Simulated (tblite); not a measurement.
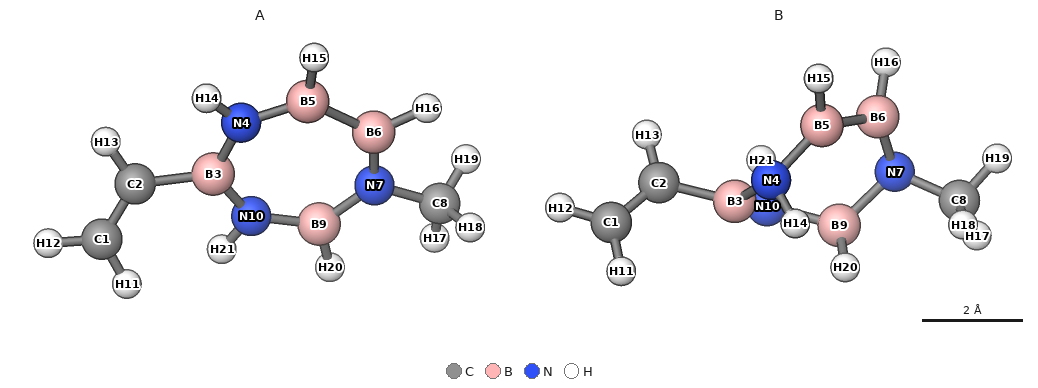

Two geometries of C3H11B4N3, drawn at one scale. One is the start of a relaxation, the other its converged end. A ball-and-stick model, seen from a free direction.

These are results of GFN2-xTB geometry optimisation, gas phase in tblite, not measurements. 

Q: Which geometry has the lower energy?

A: Structure A is the relaxed one. The energy falls by 112.9 kcal/mol in 203 geometry steps. The largest move after the best rigid fit is that of H14, 2.87 Å. Largest moves by element: H 2.87 Å, N 1.21 Å, B 0.68 Å, C 0.62 Å. Near-neighbour distances that change, for instance: N7–B9 1.548 → 1.427 Å, B3–N10 1.535 → 1.419 Å, N4–B5 1.516 → 1.409 Å, B3–N4 1.531 → 1.425 Å. Bond angles that change, for instance: B3–N10–B9 105.9° → 137.7°, B3–N4–B5 112.3° → 131.0°, B6–N7–B9 109.3° → 127.4°.

The GFN2-xTB geometry optimisation behind this (21 atoms in its input) took 2.8 s (wall time) on one thread of Arm Neoverse N1, with a peak memory of 0.18 GiB. The host was shared, so the time is rough.
